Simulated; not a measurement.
# Fe(100) / 5.5 Å vacuum / Au(100): current against voltage, part 2 of 3

Aim: the current through Fe(100) / 5.5 Å vacuum / Au(100) against voltage, with the density solved under bias.

unnamed code; plane-wave DFT, PBE, PAW files, collinear spin; density and current solved under bias between two reservoirs (Landauer), atoms on ideal sites; PAW set soft_1 (the session's first sound run).

So far: Starting point; Under bias.

## 2. Under bias (continued)

Curves for up to five of the biases; the window between the two Fermi levels is ±V/2. Transmission per spin, zone mean, spin down against energy, zero at the mean Fermi level; read off at these points:

| energy (eV) | 0 V | 0.8 V | -0.8 V | 1.6 V | -1.6 V |
| --- | --- | --- | --- | --- | --- |
| -1.00 | - | - | - | 7.6e-4 | 0.00437 |
| -0.90 | - | - | - | 6.4e-4 | 0.00243 |
| -0.80 | - | - | - | 0.00145 | 0.00527 |
| -0.70 | - | - | - | 0.00167 | 0.0219 |
| -0.60 | - | 0.00259 | 0.00462 | 0.00121 | 0.0194 |
| -0.50 | - | 0.00482 | 0.00319 | 0.00324 | 0.0113 |
| -0.40 | - | 0.00470 | 0.00865 | 0.00195 | 0.0205 |
| -0.36 | - | 0.00577 | 0.0494 | 0.00222 | 0.0239 |
| -0.30 | - | 0.00832 | 0.0213 | 0.00374 | 0.0303 |
| -0.25 | 0.0119 | 0.00845 | 0.0122 | 0.00300 | 0.0312 |
| -0.20 | 0.00649 | 0.0104 | 0.00753 | 0.00331 | 0.0487 |
| -0.10 | 0.00474 | 0.0113 | 0.0186 | 0.0124 | 0.0509 |
| 0.00 | 0.0208 | 0.0139 | 0.0330 | 0.00629 | 0.0521 |
| 0.04 | 0.0307 | 0.0118 | 0.0364 | 0.00811 | 0.0581 |
| 0.10 | 0.0217 | 0.0125 | 0.0434 | 0.0115 | 0.0563 |
| 0.14 | 0.0407 | 0.0119 | 0.0328 | 0.0114 | 0.0530 |
| 0.20 | 0.0116 | 0.00971 | 0.0557 | 0.0141 | 0.0547 |
| 0.30 | - | 0.00786 | 0.0552 | 0.0155 | 0.0710 |
| 0.40 | - | 0.0445 | 0.0636 | 0.0186 | 0.0510 |
| 0.50 | - | 0.0297 | 0.0629 | 0.0179 | 0.0328 |
| 0.60 | - | 0.0202 | 0.0622 | 0.0152 | 0.0240 |
| 0.70 | - | - | - | 0.0151 | 0.0162 |
| 0.80 | - | - | - | 0.0751 | 0.0121 |
| 0.90 | - | - | - | 0.0443 | 0.00894 |
| 1.00 | - | - | - | 0.0108 | 0.0128 |

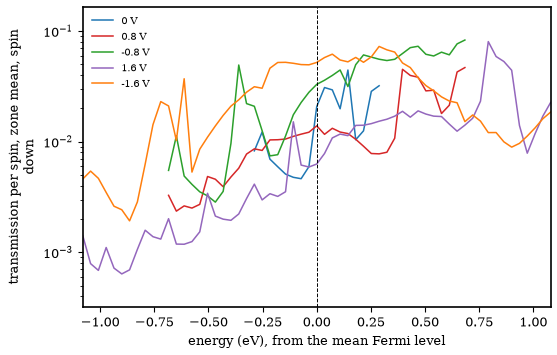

Transmission per spin, zone mean, spin down against energy.

The open channels of the leads at 0 V, zone mean by energy, zero at the Fermi level:

| energy (eV) | channels left up | channels_left down | channels right up | channels_right down |
| --- | --- | --- | --- | --- |
| -0.288 | 2.17 | 1.30 | 0.923 | 0.923 |
| -0.252 | 2.28 | 1.07 | 0.923 | 0.923 |
| -0.216 | 2.17 | 1.03 | 0.923 | 0.923 |
| -0.180 | 2.19 | 1.01 | 0.903 | 0.903 |
| -0.144 | 2.21 | 1.03 | 0.862 | 0.862 |
| -0.108 | 2.01 | 0.990 | 0.862 | 0.862 |
| -0.072 | 1.99 | 0.949 | 0.862 | 0.862 |
| -0.036 | 1.99 | 0.949 | 0.903 | 0.903 |
| 0.000 | 1.97 | 0.990 | 0.903 | 0.903 |
| 0.036 | 2.01 | 0.949 | 0.903 | 0.903 |
| 0.072 | 1.79 | 0.949 | 0.903 | 0.903 |
| 0.108 | 1.59 | 0.806 | 0.923 | 0.923 |
| 0.144 | 1.34 | 0.806 | 0.944 | 0.944 |
| 0.180 | 1.28 | 0.806 | 0.944 | 0.944 |
| 0.216 | 1.24 | 0.847 | 0.944 | 0.944 |
| 0.252 | 1.16 | 0.867 | 0.944 | 0.944 |
| 0.288 | 1.14 | 0.888 | 0.944 | 0.944 |

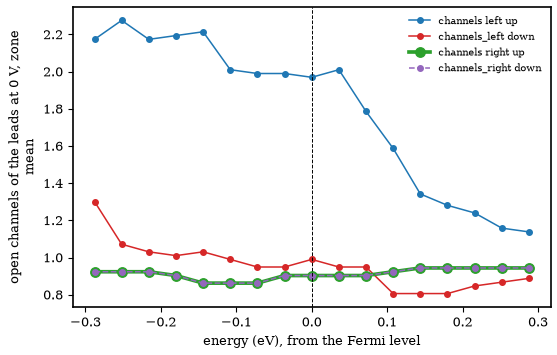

Open channels of the leads at 0 V, zone mean, plotted against energy.

Table of Hartree potential energy less that at 0 V, planar mean by z:

| z (Å) | 0.8 V (eV) | -0.8 V (eV) | 1.6 V (eV) | -1.6 V (eV) |
| --- | --- | --- | --- | --- |
| 0 | 0.00219 | -0.00676 | 0.00354 | -0.00917 |
| 10 | 0.395 | -0.398 | 0.788 | -0.792 |
| 20 | 0.391 | -0.395 | 0.780 | -0.785 |
| 30 | 0.395 | -0.396 | 0.789 | -0.792 |
| 40 | -0.397 | 0.392 | -0.792 | 0.784 |
| 50 | -0.402 | 0.397 | -0.808 | 0.797 |
| 60 | -0.366 | 0.362 | -0.741 | 0.729 |

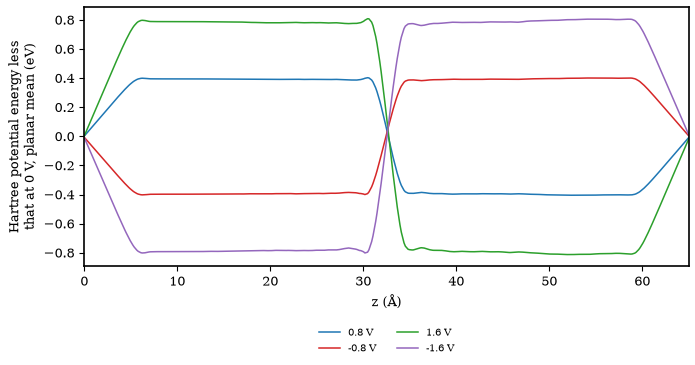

Hartree potential energy less that at 0 V, planar mean, plotted against z.

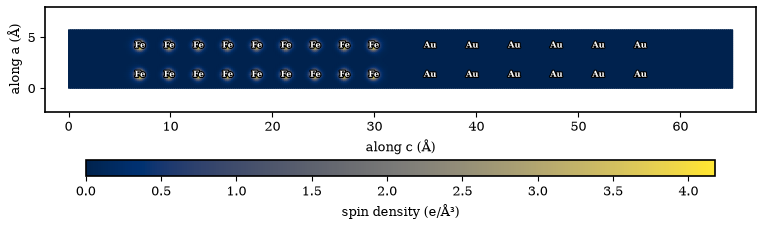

Spin density in the ca plane at fractional y = 0.000, with atoms of Fe and Au within 0.2 Å of it. The map starts off the cell's origin, so that atoms lie inside it.

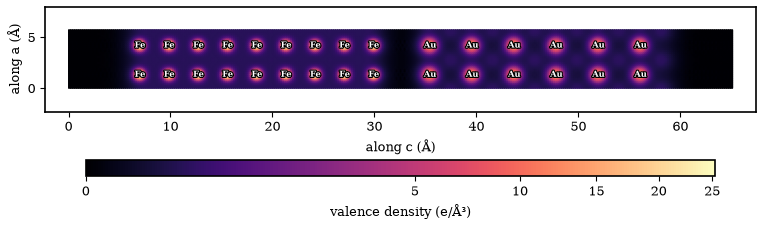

Valence density in the ca plane at fractional y = 0.000, with atoms of Fe and Au within 0.2 Å of it. It is the smooth field of the valence electrons, not physical close to the nuclei. The map starts off the cell's origin, so that atoms lie inside it. The colour scale is stretched toward low values.

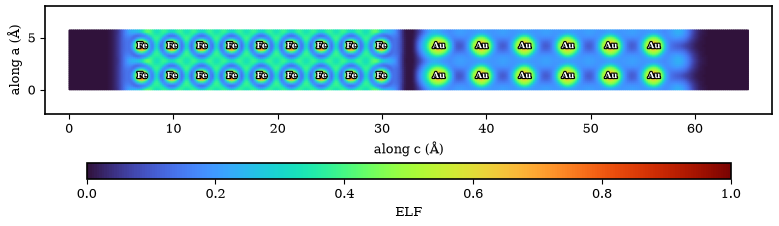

ELF in the ca plane at fractional y = 0.000, with atoms of Fe and Au within 0.2 Å of it. It is the smooth field of the valence electrons, not physical close to the nuclei. The map starts off the cell's origin, so that atoms lie inside it.

The biased cycles converged, and the potential of a lead differs from one period to the next by at most 182 meV, more than the few hundredths of an eV wanted.

By hand: at 1.6 V the transmission averages 0.0139 per spin between −V/2 and V/2, so I ≈ G0 T V = 7.748×10⁻⁵ S × 0.0139 × 1.6 V = 1.7e-6 A, against 1.7e-6 A from the program's sum.

## 3. Differences of the sweep

This step: plane-wave DFT, PBE, PAW files, collinear spin; density and current solved under bias between two reservoirs (Landauer), differences of the sweep; PAW set soft_1.

The dI/dV by differences by bias:

| bias (V) | dI/dV by differences (G0 a cell) |
| --- | --- |
| -1.200 | 0.0308 |
| -0.400 | 0.0281 |
| 0.400 | 0.0156 |
| 1.200 | 0.0120 |

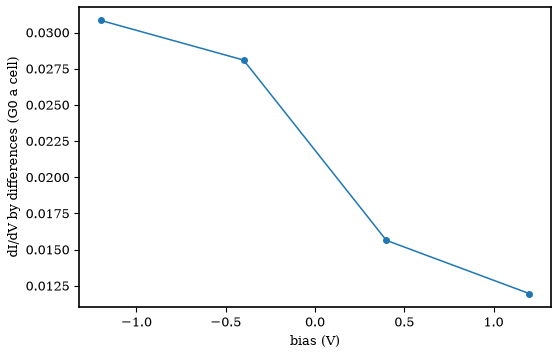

dI/dV by differences against bias.

Rectification, by row:

| \|V\| (V) | I(+V) / \|I(-V)\| |
| --- | --- |
| 0.8 | 0.5566 |
| 1.6 | 0.4683 |

Measured cost of this study's runs, whether or not they are used above (PBE, spin-polarised, Fe17Au12, 29 atoms, k-mesh 7×7×1, cutoff 420 eV), all on 4 threads of Arm Neoverse V1, shared host:

| run | wall time |
| --- | --- |
| SCF and current under bias | 75 min |
| SCF and current under bias (altered settings) | 78 min |

(Continued in part 3 of 3.)

[Hosts, paths, dates, database ids (printed as entryN), source tags and the programs' standing remarks are cut or masked in the printed files.]
